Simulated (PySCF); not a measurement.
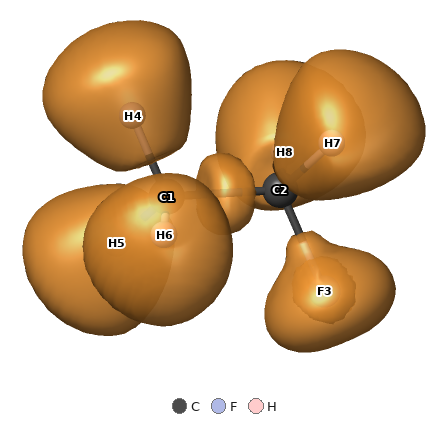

The picture shows: C$_{2}$H$_{5}$F (ethyl fluoride). Isosurface of the ELF at 0.75 (orange), seen at an oblique angle. Only the valence region is drawn (cores and ρ < 0.01 e/Å³ removed).

Geometry: PBE0-D3(BJ)/ma-def2-SVP.

Theory: DFT single point, gas phase, functional wB97X (PySCF 2.14.0, density-fitted response routines).

```xyz
8

C     0.7656    0.0816    0.0553
C    -0.7230   -0.1302   -0.0294
F    -1.3157    0.8920   -0.7520
H     1.2289   -0.7313    0.6361
H     1.2203    0.0905   -0.9463
H     0.9991    1.0348    0.5523
H    -1.1884   -0.1404    0.9706
H    -0.9693   -1.0788   -0.5355
```

Question: Describe the localisation domains.

Answer: The ELF exceeds this value in one region between bonded C–C atoms (shared pairs), five regions around hydrogen nuclei and one region on F in which the atom's valence shell and bonds are merged.

Values along some short contacts:
C–F (1.39 Å): the ELF peaks at about 0.85 between the atoms, as expected for a polar covalent bond. C–C (1.51 Å): the ELF peaks at about 0.95 between the atoms (a covalent bond).

The PySCF run behind this (8 atoms in its input) took 6.8 s of wall time on one thread of Arm Neoverse N1, with a peak memory of 0.54 GiB. The host was shared with other jobs, which can slow a run.
